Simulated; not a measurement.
**Run report: LiSi16, molecular dynamics (part 1 of 3)**

LiSi16 (defect cell, 17 atoms in the cell), computed with DFT PBEsol, scalar-relativistic, plane waves, PAW, spin-polarised.

It belongs to a series of runs on one base structure; here: dynamics from the start. Figures and captions count atoms from 1; the log counts them from 0 in places.

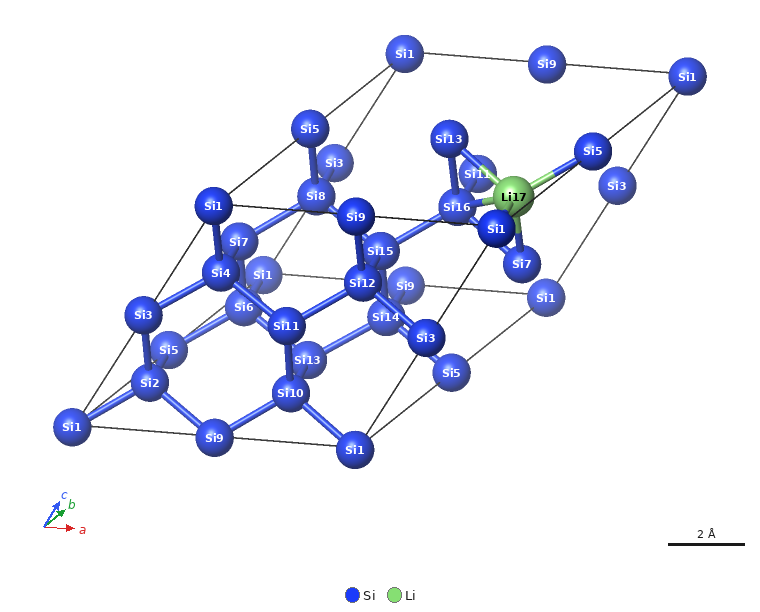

*The starting structure (ball-and-stick view of the cell of the calculation, seen at an oblique angle; atoms are numbered from 1 in the order of the input).*

Input
```yaml
accuracy: low
crystal:
  lattice:
    - [0.0, 5.43, 5.43]
    - [5.43, 0.0, 5.43]
    - [5.43, 5.43, 0.0]
  atoms:
    - { symbol: Si, position: [1.54e-06, -0.01399146, -0.00013037] }
    - { symbol: Si, position: [0.12324308, 0.11823095, 0.12309928] }
    - { symbol: Si, position: [-0.00486447, -0.00228641, 0.49761878] }
    - { symbol: Si, position: [0.12514922, 0.11988812, 0.6198182] }
    - { symbol: Si, position: [-0.00278627, 0.49716018, -0.00290655] }
    - { symbol: Si, position: [0.11943513, 0.61942148, 0.11940489] }
    - { symbol: Si, position: [-2.05e-06, 0.49993869, 0.48599192] }
    - { symbol: Si, position: [0.12325395, 0.62318924, 0.61817165] }
    - { symbol: Si, position: [0.49776623, -0.00231026, -0.00499486] }
    - { symbol: Si, position: [0.61993368, 0.11987734, 0.12504077] }
    - { symbol: Si, position: [0.49940712, -0.00063962, 0.49930322] }
    - { symbol: Si, position: [0.62335934, 0.12330037, 0.6232286] }
    - { symbol: Si, position: [0.48602228, 0.49994571, -0.00012695] }
    - { symbol: Si, position: [0.61827885, 0.62317047, 0.12309139] }
    - { symbol: Si, position: [0.49777982, 0.49507675, 0.49760853] }
    - { symbol: Si, position: [0.61993995, 0.62510035, 0.61981368] }
    - { symbol: Li, position: [0.86824852, 0.36821589, 0.86817561] }
magnetization:
  spin_polarized: true
basis:
  ecutwfc: 420.0
kpoints:
  mp_grid: { grid: [2, 2, 2] }
hamiltonian:
  xc: pbesol
scf:
  occupations: { method: fermi_dirac, width: 0.05 }
  lower_state_search: "off"
md:
  timestep: 1
  n_steps: 190
  ensemble: nvt_langevin
  temperature: 900.0
  initial_velocities: maxwell_boltzmann
  seed: 919924
  friction: 0.01
```

Machine: 1 thread of Arm Neoverse V1, 24 GiB of memory available, shared host.

Run as:
```bash
dft run input.yaml --threads 1 --pin off --max-ram 3072MiB --backend cpu --events-out ev --progress --plain --runs-dir out
```

What the program printed
```
Warning: md: disabling space-group detection — thermal motion breaks the input geometry's symmetry, so no spatial operation reduces the k-mesh or symmetrises the density; time reversal is kept, so that k and −k are solved as one point where they differ and the mesh holds both, and exact exchange and, on two spinor components, a DFT+U term hold to it where the run has them: on two components no moment then forms, and a state that bears one, which a typed moment (crystal.atoms[].spin; refused beside efield: under a hybrid functional) reaches, can lie lower, under hf by electronvolts; crystal.symmetry.detect: false (a key that needs symmetry detection or time reversal refuses this as the deck is read) with time_reversal: false beside it drops time reversal too
Engine: dft, aarch64-unknown-linux-gnu
Pseudopotentials: kind: paw
Pseudopotential: Si, paw, valence charge 4, recommended cutoff 420 eV (normal), Si.paw
Pseudopotential: Li, paw, valence charge 3, recommended cutoff 420 eV (normal), Li.paw
Functional definition: PBEsol
  exchange = pbesol_x
  correlation = pbesol_c
Crystal: 17 atoms, lattice volume = 320.206 Å³
Basis set: ecut = 420 eV, 6231 PW (Γ), exchange–correlation on 108×108×108 points (8 copies of the dense FFT grid, shifted against one another)
Bands: 51, of which v1, the nominal top of the filled ones, is band 34 counted from 1 (33 counted from 0)
Symmetry: 1 space group operations
k-points: 8
Non-local potential: Si, projectors of the file, l = 0: 2, l = 1: 2, l = 2: 2
Non-local potential: Li, projectors of the file, l = 0: 3, l = 1: 2, l = 2: 1
PAW form: soft (Blöchl's): semilocal exchange-correlation on the pseudo side does not see the compensation charge
PAW frozen core: Si, regenerated for the run's functional, and the local potential with it (the file was generated under x = pbe(κ = 0.804, μ = 0.2195149727645171), c = pbe(β = 0.06672455060314922))
PAW one-centre angular grid: Si, 110 points (default); XC on 64 Gauss nodes
PAW one-centre angular grid: Li, 110 points (default); XC on 64 Gauss nodes
Initial density: superposition of atomic densities (chi_scale 0.1, normalization cell, long waves kept (reshape's long-wave potential 0.03 eV rms))
Initial wavefunctions: pseudopotential atomic-orbital guess
Functional: x = pbesol(κ = 0.804, μ = 0.12345679012345678), c = pbesol(β = 0.046)
SCF iter   1: F=—  HF=-10147.700934 eV  |F-HF|=—  |Δ(HF+E_count)|=         —  Δρ=2.35e-2 (↑2.35e-2 ↓2.35e-2)  dr2=8.80e0  dr2_m=0.00e0  M=0.000 μB ∫|m|=0.000 μB  β_m=0.30  ethr=3.10e-3  ⟨swp⟩=10.9  Hψ=2379  notcnv=0  defer=1
preconditioner: auto → Resta (q_TF=auto, 2.102 Å⁻¹)  ε∞=5.2  [insulator: Δε(μ)=0.150 eV  Ē_g=8.123 eV  σ=0.050 eV  W_gap=0.63  n_scr=58 (ndim 8)  ℏωp=16.7 eV  f_vac=0.000  D(μ)=3.87/eV (n_scr^D=14)  ε∞_Penn≈5.2]
spin=Collinear: Resta preconditioning applied to the charge; magnetization (m = ρ↑ − ρ↓) channel mixes plain (no charge-response kernel on spin).
SCF iter   2: F=—  HF=-10146.469136 eV  |F-HF|=—  |Δ(HF+E_count)|=    1.23e0  Δρ=1.73e-2 (↑1.73e-2 ↓1.73e-2)  dr2=4.40e0  dr2_m=0.00e0  M=0.000 μB ∫|m|=0.000 μB  β_m=0.65  ethr=3.10e-3  ⟨swp⟩=2.2  Hψ=523  notcnv=0  defer=27
preconditioner: auto → Kerker (q_TF=auto, 2.102 Å⁻¹)  [metal: Δε(μ)=0.025 eV  Ē_g=8.089 eV  σ=0.050 eV  W_gap=0.12  n_scr=58 (ndim 8)  ℏωp=16.7 eV  f_vac=0.000  D(μ)=5.09/eV (n_scr^D=26)]
spin=Collinear: Kerker preconditioning applied to the charge; magnetization (m = ρ↑ − ρ↓) channel mixes plain (no charge-response kernel on spin).
SCF iter   3: F=—  HF=-10136.376730 eV  |F-HF|=—  |Δ(HF+E_count)|=    1.01e1  Δρ=1.72e-2 (↑1.47e-2 ↓1.72e-2)  dr2=5.83e-1  dr2_m=6.81e-1  M=8.900 μB ∫|m|=8.900 μB  ethr=3.10e-3  ⟨swp⟩=3.1  Hψ=733  notcnv=0  defer=27
Mixer restart at iter 3: flushing history
SCF iter   4: F=—  HF=-10144.138104 eV  |F-HF|=—  |Δ(HF+E_count)|=         —  Δρ=1.47e-2 (↑1.35e-2 ↓1.47e-2)  dr2=1.59e-1  dr2_m=5.72e-1  M=0.983 μB ∫|m|=0.996 μB  β_m=0.65  ethr=8.70e-4  ⟨swp⟩=3.1  Hψ=1197  notcnv=0  defer=132
SCF iter   5: F=—  HF=-10145.037631 eV  |F-HF|=—  |Δ(HF+E_count)|=   9.00e-1  Δρ=6.00e-3 (↑5.48e-3 ↓6.00e-3)  dr2=3.62e-2  dr2_m=9.31e-2  M=0.464 μB ∫|m|=0.499 μB  β_m=0.82  ethr=2.38e-4  ⟨swp⟩=2.8  Hψ=1209  notcnv=0  defer=109
SCF iter   6: F=—  HF=-10145.240929 eV  |F-HF|=—  |Δ(HF+E_count)|=   2.03e-1  Δρ=5.65e-4 (↑5.65e-4 ↓3.67e-4)  dr2=2.81e-3  dr2_m=3.45e-4  M=0.072 μB ∫|m|=0.112 μB  β_m=0.91  ethr=5.40e-5  ⟨swp⟩=2.0  Hψ=1298  notcnv=0  defer=109
Mixer restart at iter 6: flushing history
SCF iter   7: F=—  HF=-10145.243903 eV  |F-HF|=—  |Δ(HF+E_count)|=         —  Δρ=6.65e-5 (↑6.65e-5 ↓6.65e-5)  dr2=1.09e-4  dr2_m=0.00e0  M=0.000 μB ∫|m|=0.000 μB  β_m=0.91  ethr=4.20e-6  ⟨swp⟩=5.8  Hψ=1146  notcnv=0  defer=49
SCF iter   8: F=—  HF=-10145.243929 eV  |F-HF|=—  |Δ(HF+E_count)|=   2.66e-5  Δρ=3.03e-5 (↑3.03e-5 ↓3.03e-5)  dr2=3.19e-5  dr2_m=0.00e0  M=0.000 μB ∫|m|=0.000 μB  β_m=0.96  ethr=1.62e-7  ⟨swp⟩=1.4  Hψ=475  notcnv=0  defer=47
SCF iter   9: F=—  HF=-10145.243896 eV  |F-HF|=—  |Δ(HF+E_count)|=   3.31e-5  Δρ=6.08e-6 (↑6.08e-6 ↓6.08e-6)  dr2=1.75e-6  dr2_m=0.00e0  M=0.000 μB ∫|m|=0.000 μB  β_m=0.98  ethr=4.75e-8  ⟨swp⟩=2.9  Hψ=666  notcnv=0  defer=47
SCF iter  10: F=-10145.243896 eV  HF=-10145.243896 eV  |F-HF|=4.42e-8  |Δ(HF+E_count)|=   1.02e-7  Δρ=1.55e-6 (↑1.55e-6 ↓1.55e-6)  dr2=9.29e-8  dr2_m=0.00e0  M=0.000 μB ∫|m|=0.000 μB  ethr=1.49e-10  ⟨swp⟩=3.1  Hψ=1348  notcnv=0
SCF 1 converged in 10 iterations: F = -10145.243896 eV  dr2 = 9.29e-8
  greatest PAW one-centre occupation: 1.000 electrons in one spin orbital (limit 2), on the Li atom at site 16 (counted from 0), in its partial waves of l = 0
md step     0: t =     0.00 fs  T =   847.1 K  F+E_penalty+E_count = -10145.24389582 eV  E_kin = 1.861344 eV  (10 SCF iters)
Initial density: handed on by an earlier stage of this run
Initial wavefunctions: those handed on with the density
iter 1 solved again at ethr=3.96e-6 eV; its pass at ethr=3.10e-3 eV (dr2=2.65e-3 eV) is discarded
SCF iter   1: F=—  HF=-10145.236326 eV  |F-HF|=—  |Δ(HF+E_count)|=         —  Δρ=3.97e-4 (↑3.97e-4 ↓3.97e-4)  dr2=3.25e-3  dr2_m=0.00e0  M=0.000 μB ∫|m|=0.000 μB  β_m=0.30  ethr=3.96e-6  ⟨swp⟩=3.8  Hψ=1976  notcnv=0
preconditioner: auto → Resta (q_TF=auto, 2.102 Å⁻¹)  ε∞=5.4  [insulator: Δε(μ)=0.183 eV  Ē_g=7.977 eV  σ=0.050 eV  W_gap=0.60  n_scr=58 (ndim 8)  ℏωp=16.7 eV  f_vac=0.000  D(μ)=4.08/eV (n_scr^D=14)  ε∞_Penn≈5.4]
spin=Collinear: Resta preconditioning applied to the charge; magnetization (m = ρ↑ − ρ↓) channel mixes plain (no charge-response kernel on spin).
SCF iter   2: F=—  HF=-10145.235852 eV  |F-HF|=—  |Δ(HF+E_count)|=   4.74e-4  Δρ=2.79e-4 (↑2.79e-4 ↓2.79e-4)  dr2=1.37e-3  dr2_m=0.00e0  M=0.000 μB ∫|m|=0.000 μB  β_m=0.59  ethr=3.96e-6  ⟨swp⟩=1.0  Hψ=408  notcnv=0
SCF iter   3: F=—  HF=-10145.235525 eV  |F-HF|=—  |Δ(HF+E_count)|=   3.27e-4  Δρ=4.17e-5 (↑4.17e-5 ↓4.17e-5)  dr2=2.55e-5  dr2_m=0.00e0  M=0.000 μB ∫|m|=0.000 μB  β_m=0.77  ethr=2.04e-6  ⟨swp⟩=2.1  Hψ=548  notcnv=0
SCF iter   4: F=—  HF=-10145.235492 eV  |F-HF|=—  |Δ(HF+E_count)|=   3.30e-5  Δρ=8.89e-6 (↑8.89e-6 ↓8.89e-6)  dr2=1.71e-6  dr2_m=0.00e0  M=0.000 μB ∫|m|=0.000 μB  β_m=0.84  ethr=3.81e-8  ⟨swp⟩=2.2  Hψ=650  notcnv=0
SCF iter   5: F=-10145.235492 eV  HF=-10145.235492 eV  |F-HF|=1.15e-8  |Δ(HF+E_count)|=   1.93e-7  Δρ=1.77e-6 (↑1.77e-6 ↓1.77e-6)  dr2=6.13e-8  dr2_m=0.00e0  M=0.000 μB ∫|m|=0.000 μB  ethr=1.49e-10  ⟨swp⟩=3.2  Hψ=1559  notcnv=0
SCF 2 converged in 5 iterations: F = -10145.235492 eV  dr2 = 6.13e-8
md step     1: t =     1.00 fs  T =   825.7 K  F+E_penalty+E_count = -10145.23549170 eV  E_kin = 1.814322 eV  (5 SCF iters)
[... from here on the SCF iterations and repeated set-up lines of each step are left out, up to the last step ...]
md step     2: t =     2.00 fs  T =   844.1 K  F+E_penalty+E_count = -10145.20892643 eV  E_kin = 1.854908 eV  (5 SCF iters)
md step     3: t =     3.00 fs  T =   853.0 K  F+E_penalty+E_count = -10145.16436688 eV  E_kin = 1.874319 eV  (5 SCF iters)
md step     4: t =     4.00 fs  T =   813.4 K  F+E_penalty+E_count = -10145.10262586 eV  E_kin = 1.787404 eV  (5 SCF iters)
md step     5: t =     5.00 fs  T =   816.3 K  F+E_penalty+E_count = -10145.02411724 eV  E_kin = 1.793699 eV  (5 SCF iters)
md step     6: t =     6.00 fs  T =   805.3 K  F+E_penalty+E_count = -10144.93000090 eV  E_kin = 1.769617 eV  (5 SCF iters)
md step     7: t =     7.00 fs  T =   794.8 K  F+E_penalty+E_count = -10144.82299764 eV  E_kin = 1.746500 eV  (6 SCF iters)
md step     8: t =     8.00 fs  T =   748.7 K  F+E_penalty+E_count = -10144.70599922 eV  E_kin = 1.645150 eV  (6 SCF iters)
md step     9: t =     9.00 fs  T =   710.3 K  F+E_penalty+E_count = -10144.58362444 eV  E_kin = 1.560729 eV  (6 SCF iters)
md step    10: t =    10.00 fs  T =   611.4 K  F+E_penalty+E_count = -10144.46394309 eV  E_kin = 1.343595 eV  (6 SCF iters)
md step    11: t =    11.00 fs  T =   548.5 K  F+E_penalty+E_count = -10144.35184309 eV  E_kin = 1.205190 eV  (6 SCF iters)
md step    12: t =    12.00 fs  T =   494.1 K  F+E_penalty+E_count = -10144.24565150 eV  E_kin = 1.085678 eV  (6 SCF iters)
md step    13: t =    13.00 fs  T =   447.7 K  F+E_penalty+E_count = -10144.14883052 eV  E_kin = 0.983811 eV  (6 SCF iters)
md step    14: t =    14.00 fs  T =   397.1 K  F+E_penalty+E_count = -10144.06176746 eV  E_kin = 0.872546 eV  (6 SCF iters)
md step    15: t =    15.00 fs  T =   348.7 K  F+E_penalty+E_count = -10143.98454366 eV  E_kin = 0.766207 eV  (6 SCF iters)
md step    16: t =    16.00 fs  T =   334.7 K  F+E_penalty+E_count = -10143.91505070 eV  E_kin = 0.735533 eV  (6 SCF iters)
md step    17: t =    17.00 fs  T =   326.1 K  F+E_penalty+E_count = -10143.84834437 eV  E_kin = 0.716521 eV  (5 SCF iters)
md step    18: t =    18.00 fs  T =   330.8 K  F+E_penalty+E_count = -10143.78543602 eV  E_kin = 0.726836 eV  (6 SCF iters)
md step    19: t =    19.00 fs  T =   308.9 K  F+E_penalty+E_count = -10143.73365588 eV  E_kin = 0.678839 eV  (6 SCF iters)
md step    20: t =    20.00 fs  T =   328.6 K  F+E_penalty+E_count = -10143.69788289 eV  E_kin = 0.722094 eV  (5 SCF iters)
md step    21: t =    21.00 fs  T =   340.6 K  F+E_penalty+E_count = -10143.67691846 eV  E_kin = 0.748353 eV  (5 SCF iters)
md step    22: t =    22.00 fs  T =   330.6 K  F+E_penalty+E_count = -10143.67272476 eV  E_kin = 0.726367 eV  (5 SCF iters)
md step    23: t =    23.00 fs  T =   338.7 K  F+E_penalty+E_count = -10143.68781896 eV  E_kin = 0.744241 eV  (5 SCF iters)
md step    24: t =    24.00 fs  T =   376.7 K  F+E_penalty+E_count = -10143.72184510 eV  E_kin = 0.827660 eV  (5 SCF iters)
md step    25: t =    25.00 fs  T =   387.1 K  F+E_penalty+E_count = -10143.76806966 eV  E_kin = 0.850584 eV  (5 SCF iters)
md step    26: t =    26.00 fs  T =   424.1 K  F+E_penalty+E_count = -10143.82447469 eV  E_kin = 0.931961 eV  (5 SCF iters)
md step    27: t =    27.00 fs  T =   452.3 K  F+E_penalty+E_count = -10143.89127822 eV  E_kin = 0.993949 eV  (5 SCF iters)
md step    28: t =    28.00 fs  T =   467.1 K  F+E_penalty+E_count = -10143.96514589 eV  E_kin = 1.026326 eV  (6 SCF iters)
md step    29: t =    29.00 fs  T =   497.7 K  F+E_penalty+E_count = -10144.04337286 eV  E_kin = 1.093713 eV  (6 SCF iters)
md step    30: t =    30.00 fs  T =   543.7 K  F+E_penalty+E_count = -10144.12325187 eV  E_kin = 1.194649 eV  (6 SCF iters)
md step    31: t =    31.00 fs  T =   573.9 K  F+E_penalty+E_count = -10144.20068778 eV  E_kin = 1.260999 eV  (6 SCF iters)
md step    32: t =    32.00 fs  T =   658.0 K  F+E_penalty+E_count = -10144.27476985 eV  E_kin = 1.445888 eV  (6 SCF iters)
md step    33: t =    33.00 fs  T =   704.9 K  F+E_penalty+E_count = -10144.34573982 eV  E_kin = 1.548960 eV  (6 SCF iters)
md step    34: t =    34.00 fs  T =   724.0 K  F+E_penalty+E_count = -10144.41185854 eV  E_kin = 1.590944 eV  (6 SCF iters)
md step    35: t =    35.00 fs  T =   716.1 K  F+E_penalty+E_count = -10144.46988100 eV  E_kin = 1.573509 eV  (6 SCF iters)
md step    36: t =    36.00 fs  T =   705.3 K  F+E_penalty+E_count = -10144.51614555 eV  E_kin = 1.549771 eV  (6 SCF iters)
md step    37: t =    37.00 fs  T =   788.7 K  F+E_penalty+E_count = -10144.55106139 eV  E_kin = 1.733072 eV  (6 SCF iters)
```

The PBEsol dynamics run behind this (17 atoms in its input) took 20 min of wall time on one thread of Arm Neoverse V1. The machine was shared, so the time is rough. The program was a development build.
